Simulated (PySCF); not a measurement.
# C₂H₃F₂Ga: NMR shifts at several levels of theory, part 2 of 2

PySCF 2.14.0. Atoms count from 0. The steps go on from the part before.

### 9 NMR shieldings: wB97X-D/pcSseg-2

What the job is given:

```
{"job": {"kind": "nmr", "xc": "wB97X-D", "basis": "pcSseg-2", "pop": false}, "charge": 0, "multiplicity": 1}
F      1.199303     1.633071    -0.413083
C      1.407879     0.344136    -0.153945
C      0.414834    -0.512850     0.077375
Ga    -1.452382    -0.008763     0.066032
F     -2.504428    -1.356812     0.487757
H      2.478909     0.108767    -0.158950
H      0.708681    -1.546417     0.282507
H     -2.197569     1.319703    -0.240124
```

With the program's defaults for keys left out, this is: GIAO wB97X-D/pcSseg-2 NMR shielding, non-relativistic, gas phase.

Log:

```text
coarse grid: 35792 points
cycle   1  E = -2202.5311240235  dE = -1.133e-01  |g| = 1.324e+00  |ddm| = 2.025e+00
cycle   2  E = -2202.3939691401  dE =  1.372e-01  |g| = 1.773e+00  |ddm| = 9.881e-01
cycle   3  E = -2202.7077519846  dE = -3.138e-01  |g| = 1.224e-01  |ddm| = 5.787e-01
cycle   4  E = -2202.7094748433  dE = -1.723e-03  |g| = 6.999e-02  |ddm| = 8.483e-02
cycle   5  E = -2202.7102192334  dE = -7.444e-04  |g| = 8.630e-03  |ddm| = 3.512e-02
cycle   6  E = -2202.7102367928  dE = -1.756e-05  |g| = 3.541e-03  |ddm| = 1.232e-02
cycle   7  E = -2202.7102394714  dE = -2.679e-06  |g| = 1.269e-03  |ddm| = 3.881e-03
final grid: 75032 points
cycle   8  E = -2202.7102933998  dE = -2.679e-06  |g| = 1.750e-03  |ddm| = 3.993e-03
cycle   9  E = -2202.7102932712  dE =  1.286e-07  |g| = 2.114e-03  |ddm| = 1.376e-03
cycle  10  E = -2202.7102938176  dE = -5.464e-07  |g| = 8.923e-05  |ddm| = 7.405e-04
cycle  11  E = -2202.7102938198  dE = -2.184e-09  |g| = 6.981e-05  |ddm| = 1.229e-04
cycle  12  E = -2202.7102938209  dE = -1.060e-09  |g| = 1.301e-05  |ddm| = 4.988e-05
cycle  13  E = -2202.7102938210  dE = -1.100e-10  |g| = 3.770e-06  |ddm| = 2.556e-05
converged SCF energy = -2202.7102938210

GIAO shielding tensors (ppm)
atom      isotropic    diamagn.    paramagn.     s11        s22        s33       span
  0 F      261.332     469.584    -208.252    137.648    275.489    370.859    233.210
  1 C        2.874     247.589    -244.716   -127.218     63.731     72.107    199.325
  2 C       70.704     251.888    -181.184    -45.825     98.837    159.101    204.926
  3 Ga    1362.582    2639.100   -1276.517   1168.214   1231.031   1688.503    520.289
  4 F      313.298     468.434    -155.136    157.480    326.431    455.983    298.503
  5 H       23.805      28.021      -4.216     21.034     22.890     27.492      6.458
  6 H       26.066      29.884      -3.818     24.716     24.808     28.674      3.957
  7 H       25.534      27.099      -1.565     19.420     20.463     36.719     17.299
```

Run time: 36 s. Hardware: 1 thread of Arm Neoverse V1, shared host; peak memory 1.1 GiB.

This run: δ C1 181.5, C2 113.7, F0 -74.9, F4 -126.9, H5 7.55, H7 5.82 ppm.

### 10 NMR shieldings: LC-wPBE/pcSseg-2

Settings changed since step 9:

```diff
@@ -1,2 +1,2 @@
-{"job": {"kind": "nmr", "xc": "wB97X-D", "basis": "pcSseg-2", "pop": false}, "charge": 0, "multiplicity": 1}
+{"job": {"kind": "nmr", "xc": "LC-wPBE", "basis": "pcSseg-2", "pop": false}, "charge": 0, "multiplicity": 1}
 F      1.199303     1.633071    -0.413083
```

Level: GIAO LC-wPBE/pcSseg-2 NMR shielding, non-relativistic, gas phase.

Log:

```text
coarse grid: 35792 points
cycle   1  E = -2202.1293640672  dE = -9.962e-02  |g| = 1.420e+00  |ddm| = 2.011e+00
cycle   2  E = -2202.0311046574  dE =  9.826e-02  |g| = 1.811e+00  |ddm| = 9.493e-01
cycle   3  E = -2202.3211254824  dE = -2.900e-01  |g| = 1.084e-01  |ddm| = 5.358e-01
cycle   4  E = -2202.3225511485  dE = -1.426e-03  |g| = 5.474e-02  |ddm| = 7.770e-02
cycle   5  E = -2202.3230966425  dE = -5.455e-04  |g| = 1.127e-02  |ddm| = 3.422e-02
cycle   6  E = -2202.3231324173  dE = -3.577e-05  |g| = 3.527e-03  |ddm| = 1.450e-02
cycle   7  E = -2202.3231353224  dE = -2.905e-06  |g| = 1.475e-03  |ddm| = 3.637e-03
final grid: 75032 points
cycle   8  E = -2202.3230126826  dE = -8.546e-07  |g| = 1.647e-03  |ddm| = 1.925e-03
cycle   9  E = -2202.3230123214  dE =  3.612e-07  |g| = 1.882e-03  |ddm| = 1.518e-03
cycle  10  E = -2202.3230131164  dE = -7.949e-07  |g| = 1.325e-04  |ddm| = 6.848e-04
cycle  11  E = -2202.3230131223  dE = -5.933e-09  |g| = 9.484e-05  |ddm| = 1.256e-04
cycle  12  E = -2202.3230131254  dE = -3.084e-09  |g| = 2.187e-05  |ddm| = 1.243e-04
cycle  13  E = -2202.3230131256  dE = -1.874e-10  |g| = 1.087e-05  |ddm| = 3.342e-05
converged SCF energy = -2202.3230131256

GIAO shielding tensors (ppm)
atom      isotropic    diamagn.    paramagn.     s11        s22        s33       span
  0 F      270.645     469.426    -198.780    151.517    280.285    380.134    228.617
  1 C        1.547     246.314    -244.767   -135.449     65.879     74.212    209.661
  2 C       72.564     250.896    -178.333    -48.981    102.130    164.543    213.524
  3 Ga    1359.334    2638.878   -1279.545   1169.123   1215.746   1693.132    524.009
  4 F      330.952     468.890    -137.937    186.259    338.392    468.206    281.947
  5 H       23.769      28.167      -4.398     20.963     22.724     27.620      6.657
  6 H       25.988      29.877      -3.890     24.538     24.895     28.530      3.991
  7 H       25.667      27.133      -1.466     19.531     20.627     36.844     17.313
```

Run time: 45 s. Hardware: 1 thread of Arm Neoverse V1, shared host; peak memory 1.1 GiB.

Key values: δ C1 186.7, C2 115.7, F0 -67.0, F4 -127.3, H5 7.55, H7 5.65 ppm.

### 11 Shielding tensors: PBE0/6-31G

Settings changed since step 10:

```diff
@@ -1,2 +1,2 @@
-{"job": {"kind": "nmr", "xc": "LC-wPBE", "basis": "pcSseg-2", "pop": false}, "charge": 0, "multiplicity": 1}
+{"job": {"kind": "nmr", "xc": "PBE0", "basis": "6-31G", "pop": true}, "charge": 0, "multiplicity": 1}
 F      1.199303     1.633071    -0.413083
```

Level: GIAO PBE0/6-31G NMR shielding, non-relativistic, gas phase.

Log:

```text
coarse grid: 35792 points
cycle   1  E = -2201.5017474114  dE =  3.353e-03  |g| = 8.010e-01  |ddm| = 2.767e+00
cycle   2  E = -2201.1318829545  dE =  3.699e-01  |g| = 1.634e+00  |ddm| = 2.028e+00
cycle   3  E = -2201.6206757494  dE = -4.888e-01  |g| = 1.911e-01  |ddm| = 1.419e+00
cycle   4  E = -2201.6273497393  dE = -6.674e-03  |g| = 6.856e-02  |ddm| = 2.237e-01
cycle   5  E = -2201.6281225216  dE = -7.728e-04  |g| = 2.041e-02  |ddm| = 5.853e-02
cycle   6  E = -2201.6282396304  dE = -1.171e-04  |g| = 5.671e-03  |ddm| = 2.434e-02
cycle   7  E = -2201.6282456256  dE = -5.995e-06  |g| = 2.360e-03  |ddm| = 6.303e-03
final grid: 75032 points
cycle   8  E = -2201.6282246572  dE =  1.883e-06  |g| = 3.839e-03  |ddm| = 5.484e-03
cycle   9  E = -2201.6282186936  dE =  5.964e-06  |g| = 6.525e-03  |ddm| = 9.284e-03
cycle  10  E = -2201.6282277721  dE = -9.079e-06  |g| = 3.750e-04  |ddm| = 5.943e-03
cycle  11  E = -2201.6282278116  dE = -3.954e-08  |g| = 5.727e-05  |ddm| = 3.852e-04
cycle  12  E = -2201.6282278124  dE = -7.208e-10  |g| = 5.565e-06  |ddm| = 5.070e-05
converged SCF energy = -2201.6282278124

GIAO shielding tensors (ppm)
atom      isotropic    diamagn.    paramagn.     s11        s22        s33       span
  0 F      253.379     474.464    -221.084    109.982    282.853    367.303    257.321
  1 C       35.011     249.742    -214.732    -78.367     82.973    100.427    178.793
  2 C       91.592     255.422    -163.831    -10.628    114.415    170.988    181.616
  3 Ga    1727.705    2631.893    -904.188   1575.819   1676.419   1930.878    355.059
  4 F      270.259     467.192    -196.933     72.028    290.063    448.687    376.659
  5 H       25.017      27.284      -2.267     22.627     24.364     28.061      5.434
  6 H       27.466      29.561      -2.095     26.086     26.786     29.526      3.440
  7 H       25.595      28.013      -2.418     19.725     19.815     37.245     17.520
```

It took 5.5 s on 1 thread of Arm Neoverse V1, shared host; peak memory 0.4 GiB.

In short: δ C1 164.5, C2 107.9, F0 -76.0, F4 -92.9, H5 7.59, H7 7.02 ppm.

### 12 Side by side: NMR shifts

Shifts (ppm) of some atoms, chosen among heavy atoms and hydrogens apart, with basis size and wall time:

```
               run     C1     C2    H5    H7     F0      F4  Ga3  functions   time
     PBE0/pcSseg-2  180.1  113.0  7.60  5.84  -77.7  -137.0  337        249   27 s
 mPW1PW91/pcSseg-2  180.2  113.3  7.57  5.83  -77.4  -136.3  333        249   27 s
     WP04/pcSseg-2  179.0  114.9  7.34  5.19  -85.7  -145.2  244        249   27 s
    B97-2/pcSseg-2  176.6  110.3  7.57  5.76  -78.4  -136.8  322        249   25 s
BHandHLYP/pcSseg-2  180.8  114.1  7.54  5.57  -77.4  -139.5  304        249   25 s
CAM-B3LYP/pcSseg-2  183.6  116.1  7.61  5.86  -78.7  -127.6  355        249   37 s
  wB97X-D/pcSseg-2  181.5  113.7  7.55  5.82  -74.9  -126.9  349        249   36 s
  LC-wPBE/pcSseg-2  186.7  115.7  7.55  5.65  -67.0  -127.3  352        249   45 s
        PBE0/6-31G  164.5  107.9  7.59  7.02  -76.0   -92.9  315         69  5.5 s
```

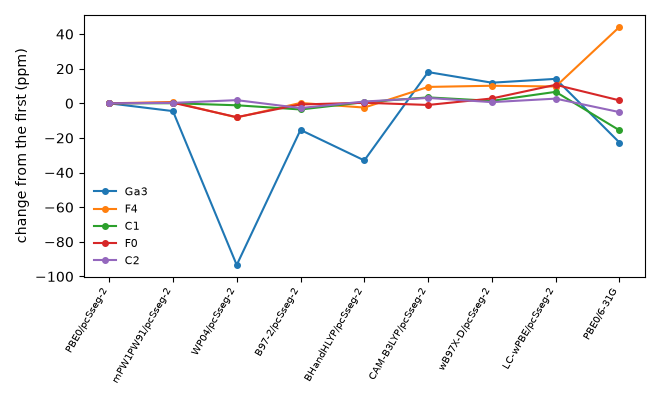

How five of the tabulated atoms move from run to run.

### 13 Summary of results

This closing draws on all 2 parts.

| quantity | value |
| --- | --- |
| rotational constants (main isotopes) | 11.47, 1.63, 1.43 GHz |
| ¹³C shifts against TMS (PBE0/pcSseg-2) | 180.1, 113.0 ppm |
| ¹H shifts against TMS (PBE0/pcSseg-2) | 7.60, 5.84, 5.32 ppm |
| ¹⁹F shifts against CFCl3 (PBE0/pcSseg-2) | -77.7, -137.0 ppm |
| ⁷¹Ga shifts against GaH4- (PBE0/pcSseg-2) | 337 ppm |
| range of the shift of Ga3 | 244 to 355 ppm |

**Reading.** Single values in the summary come from the first sound run of each kind (PBE0/pcSseg-2), which need not be the best level. The start of the PBE0/def2-SVP relaxation was shaken at random by about 0.01 Å, so part of the energy gained, and of the first lengths quoted, undoes that. The optimisation took 12 steps and gained 0.228 eV; among the close pairs (by a distance rule), C2–Ga3 changed most, from 1.974 to 1.934 Å. No frequency check was run at this level, so the end point may be a saddle. At PBE0/pcSseg-2: The largest span, 493 ppm, is at Ga3, where the paramagnetic term is -1259 ppm. In ppm, Ga3 moves most: its shift spreads over 111 ppm, from 244 (WP04/pcSseg-2) to 355 (CAM-B3LYP/pcSseg-2). Part of that comes from the computed reference. Spin-orbit coupling is left out, which matters for shieldings and couplings at and beside the heavy atoms.
